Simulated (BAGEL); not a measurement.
**CH2F3Si (SMILES [CH2][Si](F)(F)F) at 3 levels**

We compute a comparison of 3 runs (UHF/STO-3G, UHF/3-21G, UHF/6-31G*) of CH2F3Si. 

Program for the calculation: BAGEL 1.2.2.

**1. The system as given**

CH2F3Si: 7 atoms, total charge 0, spin state doublet. As SMILES, `[CH2][Si](F)(F)F`. The C1–H7 distance was set to 1.409 Å, away from the relaxed value.

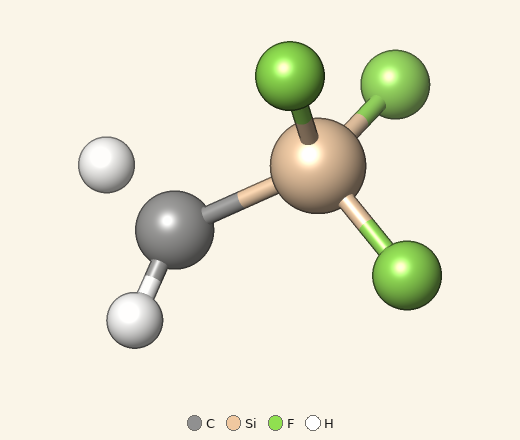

The structure, seen from a chosen angle (carbon grey, silicon light orange, fluorine green, hydrogen white).

**2. A single-point energy at UHF/STO-3G (density fitting with qzvpp-jkfit) (run 1)**

File job.json:

```json
{ "bagel" : [

{
  "title" : "molecule",
  "basis" : "sto-3g",
  "df_basis" : "qzvpp-jkfit",
  "angstrom" : true,
  "geometry" : [
    { "atom" : "C", "xyz" : [      -0.785219,       0.344281,       0.457323 ] },
    { "atom" : "Si", "xyz" : [       0.349481,      -0.318319,      -0.789677 ] },
    { "atom" : "F", "xyz" : [      -0.084019,       0.121081,      -2.240377 ] },
    { "atom" : "F", "xyz" : [       0.401981,      -1.895419,      -0.787277 ] },
    { "atom" : "F", "xyz" : [       1.823481,       0.183881,      -0.542777 ] },
    { "atom" : "H", "xyz" : [      -1.824519,       0.558781,       0.236023 ] },
    { "atom" : "H", "xyz" : [      -0.380400,       0.593100,       1.784100 ] }
  ]
},

{ "title" : "uhf", "nopen" : 1 },

{ "title" : "print", "file" : "orbitals.molden", "orbitals" : true }

]}
```

On the command line:

```sh
$ BAGEL_NUM_THREADS=1 BAGEL job.json > job.out
```

What it wrote:

```text
* using 1 threads per process

  ===============================================================
  ===============================================================

  *** Geometry ***

  { "atom" : "C", "xyz" : [     -1.483849,      0.650597,      0.864215 ] },
  { "atom" : "Si", "xyz" : [      0.660423,     -0.601536,     -1.492273 ] },
  { "atom" : "F", "xyz" : [     -0.158773,      0.228810,     -4.233699 ] },
  { "atom" : "F", "xyz" : [      0.759634,     -3.581823,     -1.487738 ] },
  { "atom" : "F", "xyz" : [      3.445880,      0.347485,     -1.025700 ] },
  { "atom" : "H", "xyz" : [     -3.447841,      1.055943,      0.446019 ] },
  { "atom" : "H", "xyz" : [     -0.718852,      1.120797,      3.371460 ] },

  Number of auxiliary basis functions:      470

  Since a DF basis is specified, we compute 2- and 3-index integrals:
    o Being stored without compression. Storage requirement is 0.004 GB

  Number of basis functions:       31
  Number of electrons      :       49

    * METHOD: MOLECULE                             0.14

  *** Open-shell HF ***

  === Nuclear Repulsion ===
   251.6634415611

      * DIIS with orbital gradients will be used.

  === UHF iteration (sto-3g) ===
      0       -618.13243266          0.03414010           0.04
      1       -618.25094975          0.00652562           0.04
      2       -618.25665890          0.00176460           0.04
      3       -618.25778548          0.00063517           0.04
      4       -618.25838885          0.00007292           0.04
      5       -618.25862716          0.00002800           0.04
      6       -618.25878790          0.00002241           0.04
      7       -618.25893066          0.00001646           0.04
      8       -618.25908654          0.00000535           0.04
      9       -618.25908795          0.00000367           0.04
     10       -618.25908953          0.00000112           0.04
     11       -618.25908968          0.00000036           0.04
     12       -618.25908969          0.00000010           0.04
     13       -618.25908969          0.00000007           0.04
     14       -618.25908969          0.00000004           0.04
     15       -618.25908969          0.00000001           0.04
     16       -618.25908969          0.00000000           0.04
    * SCF iteration converged.

    * S^2 (UHF) is 0.7983

    * Permanent dipole moment:
           (    0.369085,    -0.199517,    -0.359844) a.u.

    * METHOD: UHF                                  0.77

    * METHOD: PRINT                                0.00

  ===============================================================
```

It took 1.1 s on 1 thread of Arm Neoverse V2, shared host.

**3. The energy at UHF/3-21G (density fitting with qzvpp-jkfit) (run 2)**

File input.json:

```json
{ "bagel" : [

{
  "title" : "molecule",
  "basis" : "3-21g",
  "df_basis" : "qzvpp-jkfit",
  "angstrom" : "true",
  "geometry" : [
    { "atom" : "C", "xyz" : [      -0.785219,       0.344281,       0.457323 ] },
    { "atom" : "Si", "xyz" : [       0.349481,      -0.318319,      -0.789677 ] },
    { "atom" : "F", "xyz" : [      -0.084019,       0.121081,      -2.240377 ] },
    { "atom" : "F", "xyz" : [       0.401981,      -1.895419,      -0.787277 ] },
    { "atom" : "F", "xyz" : [       1.823481,       0.183881,      -0.542777 ] },
    { "atom" : "H", "xyz" : [      -1.824519,       0.558781,       0.236023 ] },
    { "atom" : "H", "xyz" : [      -0.380400,       0.593100,       1.784100 ] }
  ]
},

{ "title" : "uhf", "nopen" : 1 },

{ "title" : "print", "file" : "orbitals.molden", "orbitals" : "true" }

]}
```

On the command line:

```sh
$ BAGEL_NUM_THREADS=1 BAGEL input.json > input.out
```

What it wrote:

```text
* using 1 threads per process

  ===============================================================
  ===============================================================

  *** Geometry ***

  { "atom" : "C", "xyz" : [     -1.483849,      0.650597,      0.864215 ] },
  { "atom" : "Si", "xyz" : [      0.660423,     -0.601536,     -1.492273 ] },
  { "atom" : "F", "xyz" : [     -0.158773,      0.228810,     -4.233699 ] },
  { "atom" : "F", "xyz" : [      0.759634,     -3.581823,     -1.487738 ] },
  { "atom" : "F", "xyz" : [      3.445880,      0.347485,     -1.025700 ] },
  { "atom" : "H", "xyz" : [     -3.447841,      1.055943,      0.446019 ] },
  { "atom" : "H", "xyz" : [     -0.718852,      1.120797,      3.371460 ] },

  Number of auxiliary basis functions:      470

  Since a DF basis is specified, we compute 2- and 3-index integrals:
    o Being stored without compression. Storage requirement is 0.011 GB

  Number of basis functions:       53
  Number of electrons      :       49

    * METHOD: MOLECULE                             0.14

  *** Open-shell HF ***

  === Nuclear Repulsion ===
   251.6634415611

      * DIIS with orbital gradients will be used.

  === UHF iteration (3-21g) ===
      0       -622.85751379          0.05753391           0.08
      1       -623.00749233          0.03180626           0.08
      2       -623.04284994          0.01686507           0.08
      3       -623.05664725          0.00079925           0.08
      4       -623.05714857          0.00015211           0.08
      5       -623.05731428          0.00008717           0.07
      6       -623.05746557          0.00003123           0.08
      7       -623.05754443          0.00001880           0.07
      8       -623.05761153          0.00000769           0.07
      9       -623.05762566          0.00000387           0.07
     10       -623.05763067          0.00000202           0.07
     11       -623.05763260          0.00000091           0.07
     12       -623.05763285          0.00000029           0.07
     13       -623.05763286          0.00000008           0.08
     14       -623.05763286          0.00000004           0.08
     15       -623.05763286          0.00000002           0.07
     16       -623.05763286          0.00000001           0.07
    * SCF iteration converged.

    * S^2 (UHF) is 0.7820

    * Permanent dipole moment:
           (    0.757808,    -0.422943,    -0.794222) a.u.

    * METHOD: UHF                                  1.36

    * METHOD: PRINT                                0.01

  ===============================================================
```

It took 1.7 s on 1 thread of Arm Neoverse V2, shared host.

**4. The energy at UHF/6-31G(d) (density fitting with qzvpp-jkfit, spherical functions) (run 3)**

File input.json:

```json
{ "bagel" : [

{
  "title" : "molecule",
  "basis" : "6-31gs.json",
  "df_basis" : "qzvpp-jkfit",
  "angstrom" : true,
  "geometry" : [
    { "atom" : "C", "xyz" : [   -0.785219,    0.344281,    0.457323 ] },
    { "atom" : "Si", "xyz" : [    0.349481,   -0.318319,   -0.789677 ] },
    { "atom" : "F", "xyz" : [   -0.084019,    0.121081,   -2.240377 ] },
    { "atom" : "F", "xyz" : [    0.401981,   -1.895419,   -0.787277 ] },
    { "atom" : "F", "xyz" : [    1.823481,    0.183881,   -0.542777 ] },
    { "atom" : "H", "xyz" : [   -1.824519,    0.558781,    0.236023 ] },
    { "atom" : "H", "xyz" : [   -0.380400,    0.593100,    1.784100 ] }
  ]
},
{ "title" : "uhf", "nopen" : 1 },
{ "title" : "print", "file" : "orbitals.molden", "orbitals" : true }

]}
```

The basis set 6-31G* is read from a file made from the Basis Set Exchange's data (not shown).

On the command line:

```sh
$ BAGEL_NUM_THREADS=1 BAGEL input.json > input.out
```

What it wrote:

```text
* using 1 threads per process

  ===============================================================
  ===============================================================

  *** Geometry ***

  { "atom" : "C", "xyz" : [     -1.483849,      0.650597,      0.864215 ] },
  { "atom" : "Si", "xyz" : [      0.660423,     -0.601536,     -1.492273 ] },
  { "atom" : "F", "xyz" : [     -0.158773,      0.228810,     -4.233699 ] },
  { "atom" : "F", "xyz" : [      0.759634,     -3.581823,     -1.487738 ] },
  { "atom" : "F", "xyz" : [      3.445880,      0.347485,     -1.025700 ] },
  { "atom" : "H", "xyz" : [     -3.447841,      1.055943,      0.446019 ] },
  { "atom" : "H", "xyz" : [     -0.718852,      1.120797,      3.371460 ] },

  Number of auxiliary basis functions:      470

  Since a DF basis is specified, we compute 2- and 3-index integrals:
    o Being stored without compression. Storage requirement is 0.023 GB

  Number of basis functions:       78
  Number of electrons      :       49

    * METHOD: MOLECULE                             0.19

  *** Open-shell HF ***

  === Nuclear Repulsion ===
   251.6634415611

      * DIIS with orbital gradients will be used.

  === UHF iteration (6-31gs.json) ===
      0       -626.11322549          0.04854459           0.12
      1       -626.29905168          0.02972890           0.12
      2       -626.35936208          0.01754996           0.12
      3       -626.39258043          0.00070371           0.12
      4       -626.39301458          0.00015212           0.11
      5       -626.39315500          0.00008177           0.12
      6       -626.39328777          0.00002994           0.12
      7       -626.39335226          0.00001828           0.12
      8       -626.39339281          0.00001112           0.12
      9       -626.39342309          0.00000565           0.12
     10       -626.39343003          0.00000294           0.12
     11       -626.39343174          0.00000125           0.12
     12       -626.39343192          0.00000033           0.12
     13       -626.39343192          0.00000013           0.12
     14       -626.39343192          0.00000006           0.12
     15       -626.39343192          0.00000002           0.12
     16       -626.39343192          0.00000001           0.12
     17       -626.39343192          0.00000001           0.12
    * SCF iteration converged.

    * S^2 (UHF) is 0.7777

    * Permanent dipole moment:
           (    0.640390,    -0.349191,    -0.632989) a.u.

    * METHOD: UHF                                  2.28

    * METHOD: PRINT                                0.01

  ===============================================================
```

It took 2.6 s on 1 thread of Arm Neoverse V2, shared host; peak memory 0.11 GiB.

**5. All runs side by side**

```csv
run,level,energy (Eh),dipole moment (D),⟨S²⟩,wall time
1,UHF/STO-3G (density fitting with qzvpp-jkfit),-618.259090,1.40,0.798,1.1 s
2,UHF/3-21G (density fitting with qzvpp-jkfit),-623.057633,2.99,0.782,1.7 s
3,"UHF/6-31G* (density fitting with qzvpp-jkfit, spherical functions)",-626.393432,2.45,0.778,2.6 s
```

**6. Outcome**

```
            quantity          value
 run 3: total energy  -626.39343 Eh
run 3: dipole moment         2.45 D
         run 3: ⟨S²⟩          0.778
```

The dipole moment (its size) runs from 1.40 D (UHF/STO-3G) to 2.99 D (UHF/3-21G). In run 1 the basis is minimal, so the values are rough. All runs together took 5.4 s, the longest 2.6 s.
